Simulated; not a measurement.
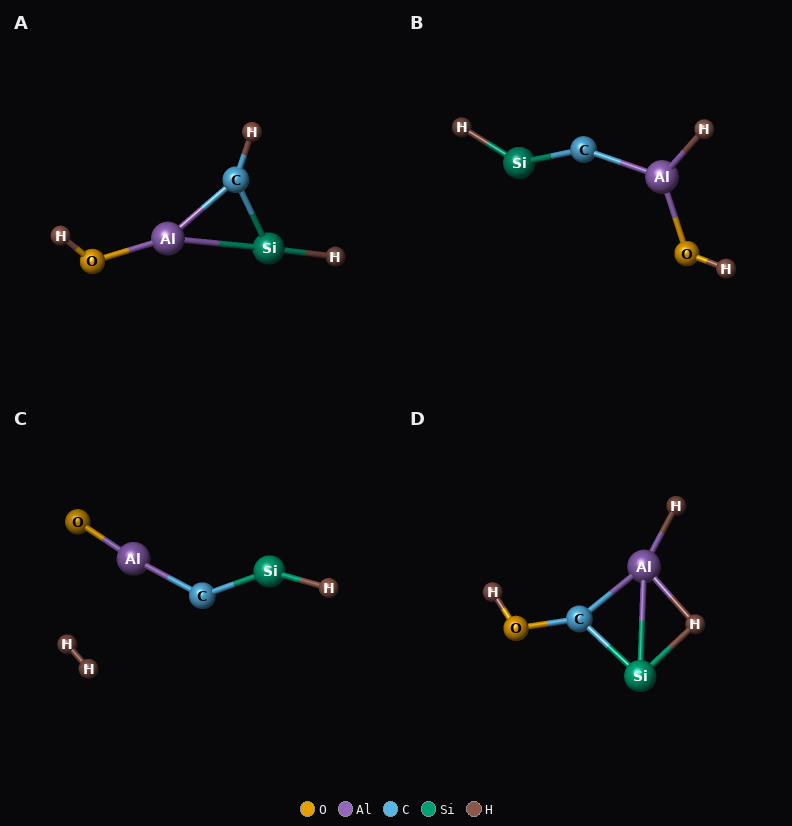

4 stationary structures of one formula. Geometries: PBE0-D4/def2-TZVP. Electronic energies: ωB97M-V/def2-TZVPP, without zero-point energy. No frequency run is at hand to confirm each as a minimum. Each is one conformer, not always the lowest.

> Which structure is the most stable?

A is lowest (Cs); B lies 1.534 eV above it (Cs), D lies 1.721 eV above it (Cs), C lies 4.071 eV above it (Cs).

Timing: 4 timed runs behind this (wB97M-V/def2-TZVPP; inputs of 7 atoms) needed 7.5 to 11 s of wall time each, on 2 threads of Arm Neoverse V1 or Arm Neoverse V2. The hosts were shared with other jobs. The program was a development build.
